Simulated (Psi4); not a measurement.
Energy and gradient calculation, with input and output: BHO₂

- system: BHO₂, SMILES O=BO
- method: HF/def2-SVP, RHF (Psi4 1.11)

The geometry comes from this level: PBE0-D4/def2-TZVP.

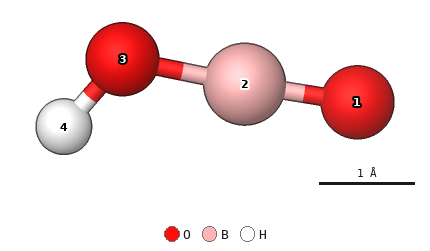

The structure (ball-and-stick view, seen at a tilt; atoms are numbered from 1 in the order of the input).

**Input file (job.py)**
```python
import psi4

psi4.set_memory(1600000000)
psi4.set_num_threads(1)
psi4.set_output_file('run.log', False)

with open('bho2.xyz') as f:
    atoms = ''.join(f.readlines()[2:])
molecule = psi4.geometry('0 1\n' + atoms + 'symmetry c1')

psi4.set_options(dict(basis='def2-SVP', puream=True, e_convergence=1e-09, d_convergence=1e-08, scf_type='pk'))

energy_value, wavefunction = psi4.gradient('scf', return_wfn=True)
print('gradient / Eh bohr^-1')
print(energy_value.np.round(6))
print(f'energy = {wavefunction.energy():.10f} Eh')
```

**File bho2.xyz**
```
4
BHO2
O     -1.555100     0.523500     0.428500
B     -0.423900     0.132000     0.248600
O      0.816700    -0.302000     0.108600
H      1.162300    -0.353500    -0.785700
```

Run on 1 thread of Intel Xeon @ 2.90GHz (Ice Lake), 64 GiB of memory available, shared host.

Launched with:
```bash
python job.py
```

**Log**
```
:18:00:31,68 INFO     [psi4.driver.task_planner:259] PLANNING Atomic:  keywords={'D_CONVERGENCE': 1e-08, 'E_CONVERGENCE': 1e-09, 'PUREAM': 1, 'SCF_TYPE': 'PK', 'function_kwargs': {}}
:18:00:31,70 INFO     [psi4.driver.driver:644] Compute gradient(): method=scf, basis=def2-svp, molecule=default, nre=54.00557657538392
:18:00:32,32 INFO     [psi4.driver.driver:647] Return gradient(): -174.94653951060116
:18:00:32,32 INFO     [psi4.driver.driver:648] [[-0.03435584  0.01173021  0.00744316]
 [ 0.02322018 -0.00766766 -0.00825006]
 [ 0.00592875 -0.003362    0.01520924]
 [ 0.0052069  -0.00070056 -0.01440234]]
lov,

    h
    h
    h

    -----------------------------------------------------------------------

    Memory:     1.5 GiB
    Threads:    1
                ecpint, einsums, f̶o̶r̶t̶e̶, gauxc, gcp, g̶d̶m̶a̶, geometric, g̶p̶u̶_̶d̶f̶c̶c̶,
                i̶n̶t̶e̶g̶r̶a̶t̶o̶r̶x̶x̶, i̶p̶i̶, libefp, m̶d̶i̶, m̶p̶2̶d̶, m̶r̶c̶c̶, ooo,
                o̶p̶e̶n̶f̶e̶r̶m̶i̶o̶n̶p̶s̶i̶4̶, pcmsolver, p̶s̶i̶4̶f̶o̶c̶k̶c̶i̶, p̶s̶i̶x̶a̶s̶,
                p̶y̶e̶i̶n̶s̶u̶m̶s̶, r̶e̶s̶p̶, s̶i̶m̶i̶n̶t̶, s̶n̶s̶m̶p̶2̶,
                v̶2̶r̶d̶m̶_̶c̶a̶s̶s̶c̶f̶

gradient() will perform analytic gradient computation.

   => Loading Basis Set <=

    Name: DEF2-SVP
    Role: ORBITAL
    Keyword: BASIS

         ---------------------------------------------------------
                                   SCF
                              RHF Reference
                        1 Threads,   1525 MiB Core
         ---------------------------------------------------------

  ==> Geometry <==

    Molecular point group: c1
    Full point group: C1

    Geometry (in Angstrom), charge = 0, multiplicity = 1:

       Center              X                  Y                   Z               Mass
    ------------   -----------------  -----------------  -----------------  -----------------
         O           -1.207289231193     0.418065864451     0.189084827602    15.994914619570
         B           -0.076089231193     0.026565864451     0.009184827602    11.009305360000
         O            1.164510768807    -0.407434135549    -0.130815172398    15.994914619570
         H            1.510110768807    -0.458934135549    -1.025115172398     1.007825032230

  Running in c1 symmetry.

  Rotational constants: A =     25.46246  B =      0.31057  C =      0.30682 [cm^-1]
  Rotational constants: A = 763345.42928  B =   9310.56247  C =   9198.36950 [MHz]
  Nuclear repulsion =   54.005576575383920

  Charge       = 0
  Multiplicity = 1
  Electrons    = 22
  Nalpha       = 11
  Nbeta        = 11

  ==> Algorithm <==

  SCF Algorithm Type is PK.
  DIIS enabled.
  MOM disabled.
  Fractional occupation disabled.
  Guess Type is SAD.
  Energy threshold   = 1.00e-09
  Density threshold  = 1.00e-08
  Integral threshold = 1.00e-12

  ==> Primary Basis <==

  Basis Set: DEF2-SVP
    Blend: DEF2-SVP
    Number of shells: 21
    Number of basis functions: 47
    Number of Cartesian functions: 50
    Spherical Harmonics?: true
    Max angular momentum: 2

  ==> Integral Setup <==

  Using in-core PK algorithm.
   Calculation information:
      Number of atoms:                   4
      Number of AO shells:              21
      Number of primitives:             41
      Number of atomic orbitals:        50
      Number of basis functions:        47

      Integral cutoff                 1.00e-12
      Number of threads:                 1

  Performing in-core PK
  Using 1273512 doubles for integral storage.
  We computed 26374 shell quartets total.
  Whereas there are 26796 unique shell quartets.

  ==> DiskJK: Disk-Based J/K Matrices <==

    J tasked:                  Yes
    K tasked:                  Yes
    wK tasked:                  No
    Memory [MiB]:             1144
    Schwarz Cutoff:          1E-12

  Minimum eigenvalue in the overlap matrix is 1.4707943118E-02.
  Reciprocal condition number of the overlap matrix is 3.6079546545E-03.
    Using symmetric orthogonalization.

  ==> Pre-Iterations <==

  SCF Guess: Superposition of Atomic Densities via on-the-fly atomic UHF (no occupation information).

   -------------------------
    Irrep   Nso     Nmo
   -------------------------
     A         47      47
   -------------------------
    Total      47      47
   -------------------------

  ==> Iterations <==

                        Total Energy        Delta E     RMS |[F,P]|

   @RHF iter SAD:  -173.84392698793016   -1.73844e+02   0.00000e+00
   @RHF iter   1:  -174.79697716258661   -9.53050e-01   1.29268e-02 DIIS/ADIIS
   @RHF iter   2:  -174.86816625807592   -7.11891e-02   9.85399e-03 DIIS/ADIIS
   @RHF iter   3:  -174.94546516905427   -7.72989e-02   9.43647e-04 DIIS/ADIIS
   @RHF iter   4:  -174.94636747885806   -9.02310e-04   3.78715e-04 DIIS/ADIIS
   @RHF iter   5:  -174.94652773044692   -1.60252e-04   7.01150e-05 DIIS
   @RHF iter   6:  -174.94653808106537   -1.03506e-05   2.04813e-05 DIIS
   @RHF iter   7:  -174.94653936671875   -1.28565e-06   5.57665e-06 DIIS
   @RHF iter   8:  -174.94653948960155   -1.22883e-07   1.97480e-06 DIIS
   @RHF iter   9:  -174.94653950878862   -1.91871e-08   5.94334e-07 DIIS
   @RHF iter  10:  -174.94653951051208   -1.72346e-09   1.44404e-07 DIIS
   @RHF iter  11:  -174.94653951059774   -8.56630e-11   2.93176e-08 DIIS
   @RHF iter  12:  -174.94653951060116   -3.41061e-12   6.47769e-09 DIIS
  Energy and wave function converged.

  ==> Post-Iterations <==

    Orbital Energies [Eh]
    ---------------------

    Doubly Occupied:

       1A    -20.630767     2A    -20.529417     3A     -7.677430
       4A     -1.416767     5A     -1.288210     6A     -0.817995
       7A     -0.655741     8A     -0.620385     9A     -0.603716
      10A     -0.493413    11A     -0.487681

    Virtual:

      12A      0.118971    13A      0.200916    14A      0.215539
      15A      0.221118    16A      0.358873    17A      0.469746
      18A      0.472460    19A      0.584223    20A      0.800139
      21A      1.056691    22A      1.114757    23A      1.162410
      24A      1.188292    25A      1.215271    26A      1.276114
      27A      1.314214    28A      1.377794    29A      1.386323
      30A      1.411942    31A      1.446170    32A      1.595512
      33A      1.649417    34A      1.728315    35A      1.931106
      36A      2.510922    37A      2.690142    38A      3.050082
      39A      3.061966    40A      3.087127    41A      3.211293
      42A      3.267565    43A      3.633433    44A      3.742212
      45A      3.824857    46A      4.037338    47A      4.074694

    Final Occupation by Irrep:
              A
    DOCC [    11 ]
    NA   [    11 ]
    NB   [    11 ]

  @RHF Final Energy:  -174.94653951060116

   => Energetics <=

    Nuclear Repulsion Energy =             54.0055765753839196
    One-Electron Energy =                -347.4611865622605933
    Two-Electron Energy =                 118.5090704762754967
    Total Energy =                       -174.9465395106011556

Computation Completed

Properties will be evaluated at   0.000000,   0.000000,   0.000000 [a0]

Properties computed using the SCF density matrix

 Multipole Moments:

 ------------------------------------------------------------------------------------
     Multipole            Electronic (a.u.)      Nuclear  (a.u.)        Total (a.u.)
 ------------------------------------------------------------------------------------

 L = 1.  Multiply by 2.5417464519 to convert [e a0] to [Debye]
 Dipole X            :         -0.1777936            1.4880401            1.3102465
 Dipole Y            :          0.0568435           -0.4555203           -0.3986768
 Dipole Z            :          0.0858704           -0.9694934           -0.8836230
 Magnitude           :                                                    1.6298708

 ------------------------------------------------------------------------------------

	total time  =          0 seconds =       0.00 minutes

         ------------------------------------------------------------
                                   SCF GRAD
         ------------------------------------------------------------

  ==> Geometry <==

    Molecular point group: c1
    Full point group: C1

    Geometry (in Angstrom), charge = 0, multiplicity = 1:

       Center              X                  Y                   Z               Mass
    ------------   -----------------  -----------------  -----------------  -----------------
         O           -1.207289231193     0.418065864451     0.189084827602    15.994914619570
         B           -0.076089231193     0.026565864451     0.009184827602    11.009305360000
         O            1.164510768807    -0.407434135549    -0.130815172398    15.994914619570
         H            1.510110768807    -0.458934135549    -1.025115172398     1.007825032230

  Nuclear repulsion =   54.005576575383920

  ==> Basis Set <==

  Basis Set: DEF2-SVP
    Blend: DEF2-SVP
    Number of shells: 21
    Number of basis functions: 47
    Number of Cartesian functions: 50
    Spherical Harmonics?: true
    Max angular momentum: 2

  ==> DirectJKGrad: Integral-Direct SCF Gradients <==

    Gradient:                    1
    J tasked:                  Yes
    K tasked:                  Yes
    wK tasked:                  No
    Integrals threads:           1
    Schwarz Cutoff:          1E-12

  -Total Gradient:
     Atom            X                  Y                   Z
    ------   -----------------  -----------------  -----------------
       1       -0.034355835851     0.011730214499     0.007443162277
       2        0.023220179008    -0.007667655586    -0.008250060633
       3        0.005928753084    -0.003362000144     0.015209239994
       4        0.005206903759    -0.000700558769    -0.014402341638

	total time  =          1 seconds =       0.02 minutes
```

**Standard output**
```
gradient / Eh bohr^-1
[[-0.034356  0.01173   0.007443]
 [ 0.02322  -0.007668 -0.00825 ]
 [ 0.005929 -0.003362  0.015209]
 [ 0.005207 -0.000701 -0.014402]]
energy = -174.9465395106 Eh
```

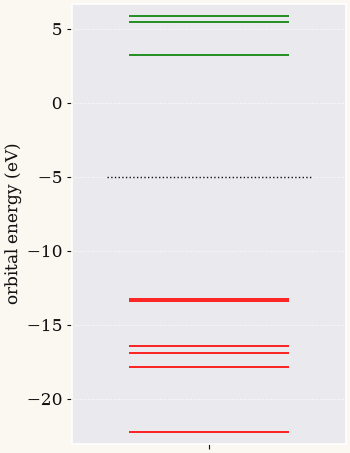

Orbital energies near the frontier; the dotted line parts filled from empty levels, and levels within 0.02 eV of each other stand side by side. Highest filled −13.27 eV, lowest empty 3.24 eV, 16.51 eV apart.

**Summary**

- outcome: converged
- total energy: −174.946540 hartree
- basis functions: 47
- largest force: 1.906 eV/Å
- HOMO: −13.27 eV
- LUMO: 3.24 eV
- dipole moment: 4.14 D
- wall time: 2.3 s
- peak memory: 0.2 GiB
